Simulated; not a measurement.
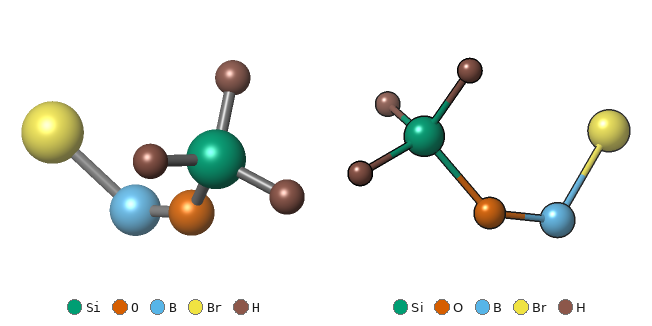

Two views of one molecule.

The species is neutral and a spin doublet.

> Count the atoms of each element.

BBrH3OSi, 7 atoms: 1 boron, 1 bromine, 3 hydrogen, 1 oxygen and 1 silicon.

> Describe its rings.

It has no ring.

> What is its SMILES?

[SiH3]O[B]Br

> Name some functional groups or characteristic bonds that it holds.

Among them: Si–H bond, Si–O bond.

More results for the same structure follow; atom numbers are the same in all pictures, views and colours differ. The computed structure is the end point of a PBE0-D4/def2-TZVP optimisation.

## Shape

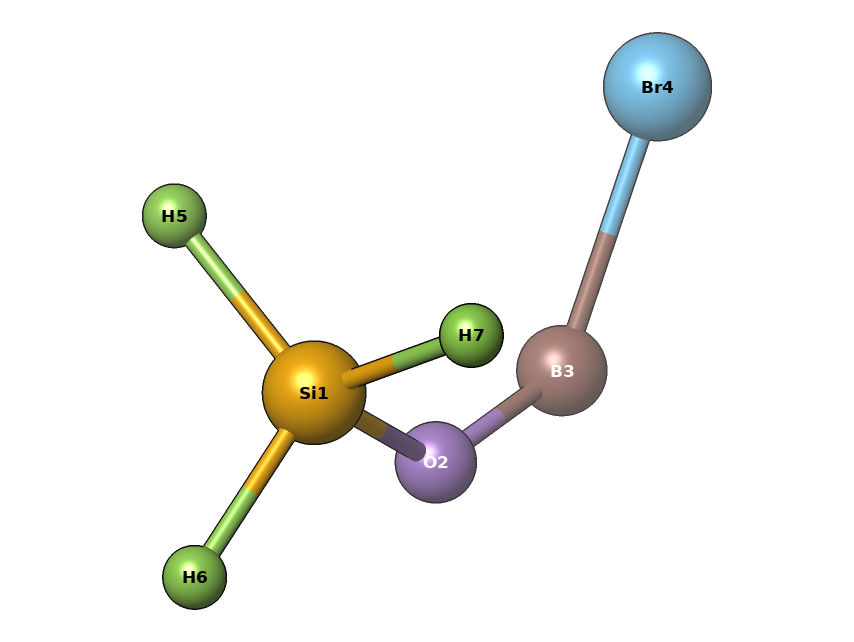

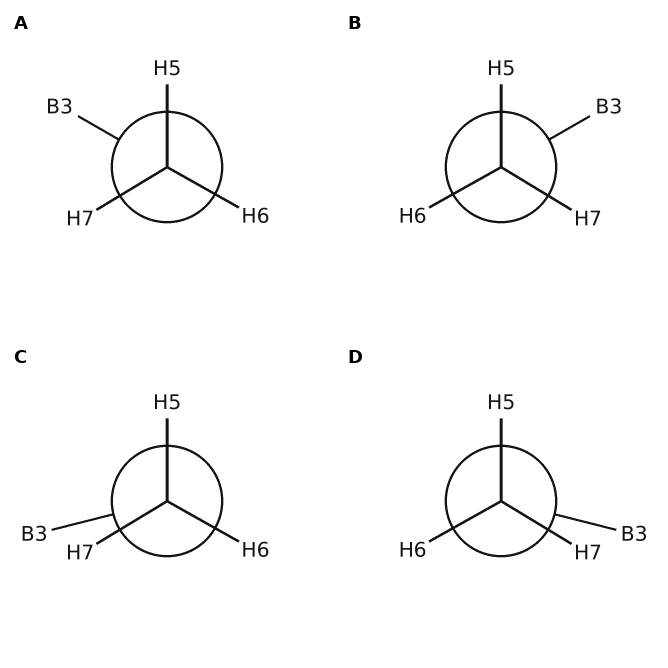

Depth is shown by fading: the farther an atom, the more it takes the colour of the background. Bonds that would overlap in a projection are set slightly apart.

> Which Newman projection shows the view along Si1–O2, with Si1 in front?

B. The torsion angle H5–Si1–O2–B3 is 60°, synclinal (gauche).

## Vibrations

Harmonic vibrations computed with UKS PBE0-D4/def2-TZVP at a stationary point of the same level.

> List the wavenumbers.

15 modes: 61, 74, 204, 351, 617, 709, 722, 769, 946, 954, 954, 1424, 2253, 2265, 2274 cm⁻¹.

## Levels of theory compared

Program: an electronic-structure code.

Tabulate dipole (D) at these levels: B3LYP-D4/def2-TZVPP; PBE-D4/def2-TZVPP; PBE0-D4/def2-TZVP; r2SCAN-D4/def2-TZVPP; ωB97M-V/def2-TZVPP.

```tsv
level	dipole (D)
B3LYP-D4/def2-TZVPP	1.97
PBE-D4/def2-TZVPP	1.96
PBE0-D4/def2-TZVP	1.98
r2SCAN-D4/def2-TZVPP	1.93
ωB97M-V/def2-TZVPP	2.00
```

## Charges

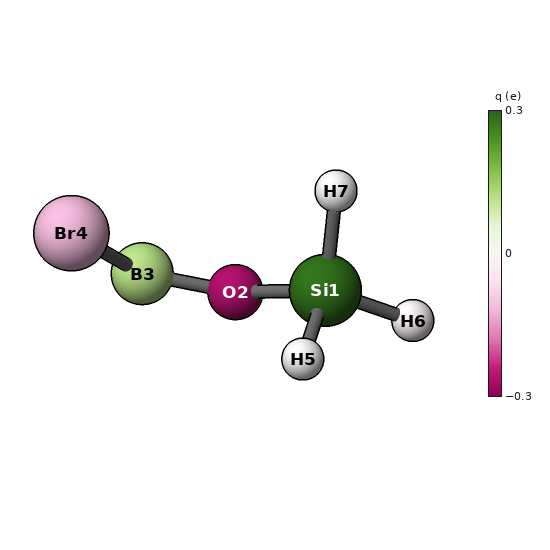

Atoms are coloured by their Mulliken charges. Method: UKS PBE0-D4/def2-TZVP.

List the Mulliken charges.

```tsv
atom	value (e)
Si1	0.28
O2	−0.26
B3	0.12
Br4	−0.11
H5	−0.01
H6	−0.01
H7	−0.01
```

Mulliken values depend strongly on the basis set and can even reverse the polarity of a bond.

Wall time of the runs with 7 atoms in the input: PBE-D4/def2-TZVPP single point, 1.7 s; B3LYP-D4/def2-TZVPP single point, 2.8 s; r2SCAN-D4/def2-TZVPP single point, 3 s; wB97M-V/def2-TZVPP single point, 7 s; PBE0-D4/def2-TZVP vibrational analysis, 62 s; PBE0-D4/def2-TZVP relaxation, 63 s. They ran on 4 threads of Intel Xeon 6975P-C. Launch command: `dft run in.yaml --threads 4 --pin off --events-out ev --progress --plain --max-ram 10444MiB`. The times give a sense of scale, and aren't a controlled comparison. The hosts were shared with other jobs. The program was a development build.
